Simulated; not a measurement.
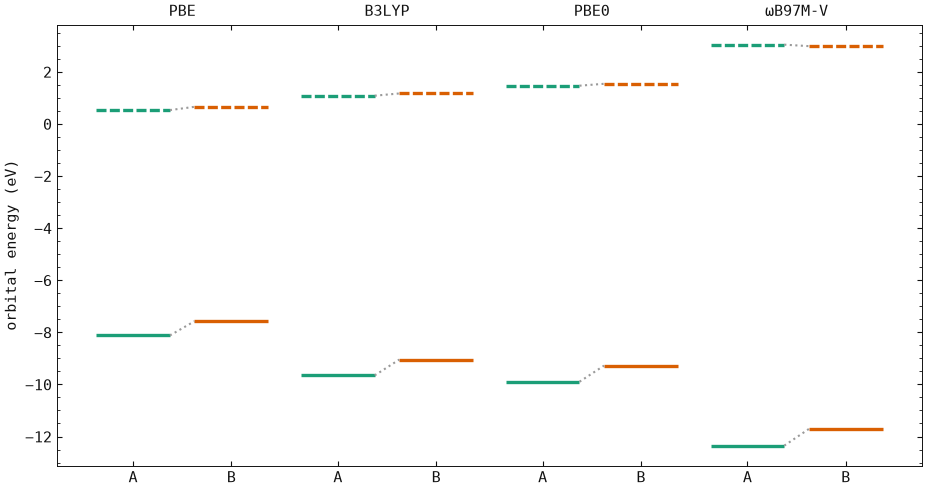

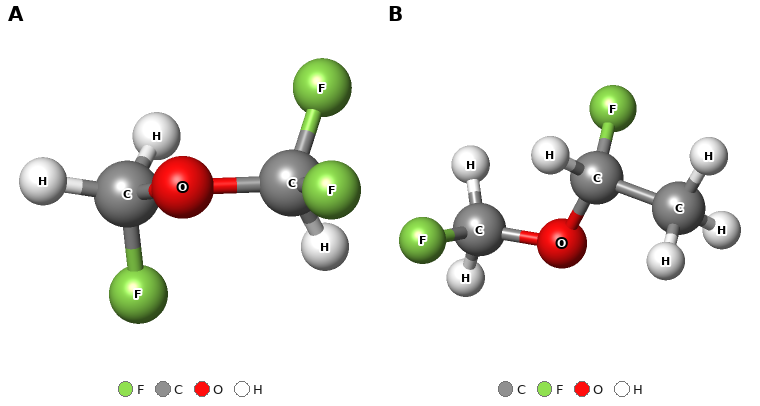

One change: A, C₂H₃F₃O (SMILES FCOC(F)F), becomes B, C₃H₆F₂O (SMILES C[C@@H](F)OCF). F on C is replaced by CH₃. HOMO (solid) and LUMO (dashed) computed in def2-TZVPP at PBE0-D4/def2-TZVP geometries, both minima by their frequencies, gas phase. Empty levels above zero depend strongly on the basis.

What does the change do to HOMO and LUMO?

PBE: the HOMO rises by 0.55 eV, the LUMO rises by 0.13 eV, and the separation goes from 8.65 to 8.23 eV. B3LYP: the HOMO rises by 0.61 eV, the LUMO rises by 0.09 eV, and the separation goes from 10.74 to 10.22 eV. PBE0: the HOMO rises by 0.62 eV, the LUMO rises by 0.07 eV, and the separation goes from 11.36 to 10.82 eV. ωB97M-V: the HOMO rises by 0.64 eV, the LUMO falls by 0.06 eV, and the separation goes from 15.39 to 14.70 eV.

Do the functionals agree on the effect?

Not on every direction; the HOMO shift lies between 0.55 and 0.64 eV and the LUMO shift between −0.06 and 0.13 eV, while the separations themselves differ by up to 6.7 eV between functionals.

Known limits of this run: one conformer of each flexible molecule.
